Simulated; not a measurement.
CH₈OSn

```yaml
atoms:
  - { symbol: Sn, position_ang: [-0.2394, 1.4620, 0.4132] }
  - { symbol: O, position_ang: [0.5616, -0.3354, -0.4902] }
  - { symbol: C, position_ang: [-0.1617, -1.5315, -0.6964] }
  - { symbol: H, position_ang: [-1.5033, 1.3814, -0.7553] }
  - { symbol: H, position_ang: [0.6783, 2.8676, 0.1341] }
  - { symbol: H, position_ang: [-0.9618, 1.3294, 1.9530] }
  - { symbol: H, position_ang: [1.2298, -0.1465, 0.4750] }
  - { symbol: H, position_ang: [1.4623, 0.5238, 1.2479] }
  - { symbol: H, position_ang: [-0.4439, -1.9996, 0.2540] }
  - { symbol: H, position_ang: [-1.0704, -1.3182, -1.2652] }
  - { symbol: H, position_ang: [0.4486, -2.2329, -1.2701] }
```

A transition-state structure; geometry: PBE0-D4/def2-TZVP; core potentials replace the inner electrons of Sn.

Level of theory: RKS PBE0-D4/def2-TZVPP.

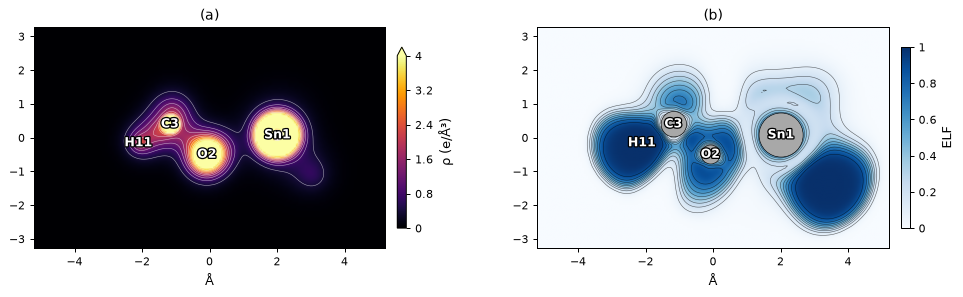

Figure 1. (a) electron density; (b) electron localisation function on the plane of atoms Sn1, O2 and C3. Grey discs cover the atomic cores in the ELF map.

What does the map show?

- Atoms in the plane: Sn, O, C and H.
- C–O (1.41 Å): ρ at the midpoint is about 2 e/Å³, with its minimum of 1.7 e/Å³ about 0.5 Å from C; the ELF peaks at about 0.90 between the atoms, as expected for a polar covalent bond.
- Sn–O (2.17 Å): ρ at the midpoint is about 0.52 e/Å³; the ELF peaks at about 0.85 in the valence shell of O, 0.6 Å from its nucleus, and drops to about 0.15 between the two atoms.
- C–H (1.09 Å): ρ at the midpoint is about 2.1 e/Å³; the ELF climbs to about 1 towards the hydrogen, as it does in any bond to H: a covalent bond by its length.
- The ELF also peaks beside O2, away from the bonds: lone-pair regions.

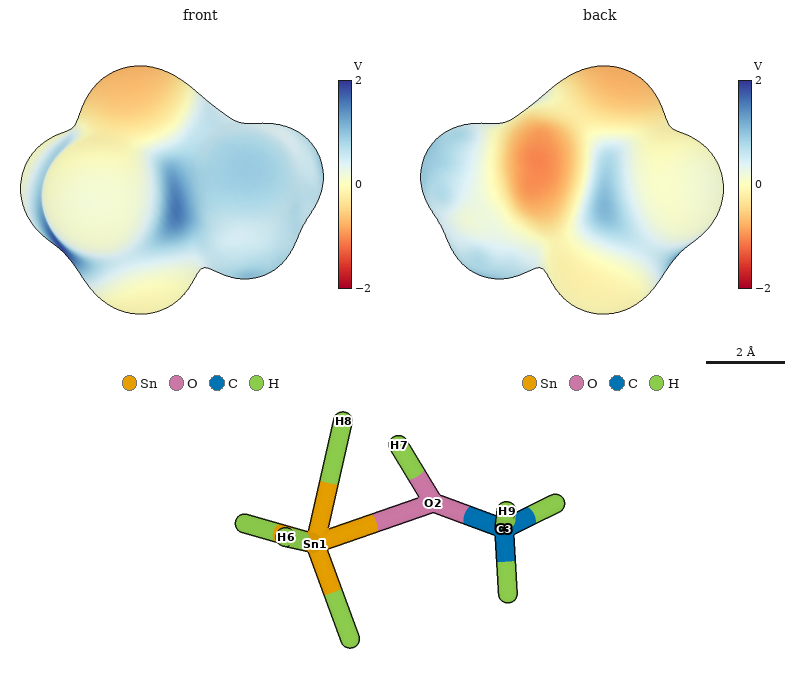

Figure 2. The electrostatic potential painted on the density surface at 0.002 e/bohr³, seen from the front and from behind; the colour scale runs from red (negative) to blue (positive). The bare structure is drawn below in the same view.

Which sites attract a positive test charge, and which a negative one?

A positive charge is drawn to the negative regions and a negative charge to the positive ones. The most negative region (about −1.0 V, or −23 kcal/mol for a unit charge) lies over O2, the most positive (about +1.7 V, or +39 kcal/mol for a unit charge) over Sn1. O2 is a likely acceptor of a hydrogen bond.

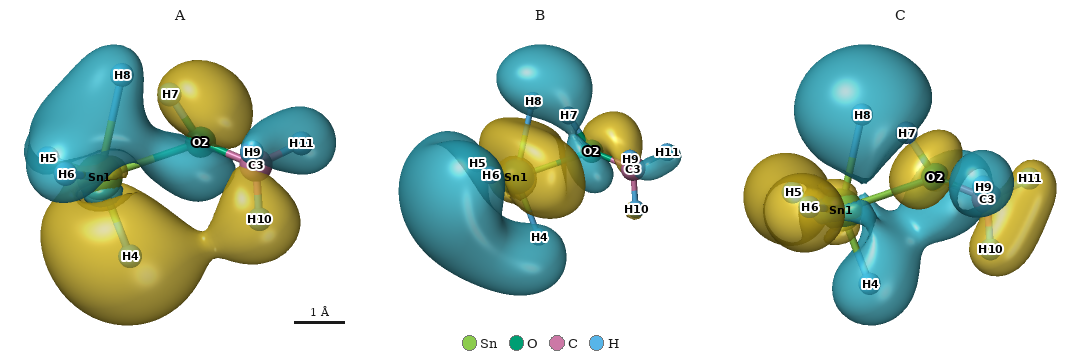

Figure 3. Three frontier orbitals at ±0.06 Å⁻³ᐟ² (yellow and cyan are the two phases), in no order.

Which picture is the HOMO−1, the HOMO and the LUMO?

A is the HOMO−1 (−8.70 eV). By Hirshfeld shares it lies mainly on H4 (about 30 %), Sn1 (about 30 %) and O2 (about 25 %). C is the HOMO (−7.10 eV). Its weight (Hirshfeld) is mainly on H8 (about 30 %), O2 (about 25 %), Sn1 (about 15 %) and H7 (about 10 %). B is the LUMO (−0.57 eV). By Hirshfeld shares it lies mainly on Sn1 (about 55 %), O2 (about 10 %), H8 (about 5 %), H6 (about 5 %), H5 (about 5 %) and H4 (about 5 %).

What is the HOMO–LUMO gap?

6.53 eV between the orbital energies.

Run time: the PBE0-D4/def2-TZVPP run behind this (11 atoms in its input) took 1.8 s of wall time on 4 threads of Arm Neoverse V2. Launch command: `dft run in.yaml --threads 4 --pin off --events-out ev --progress --plain --max-ram 9574MiB`. The host was shared, so the time is rough. The program was a development build.
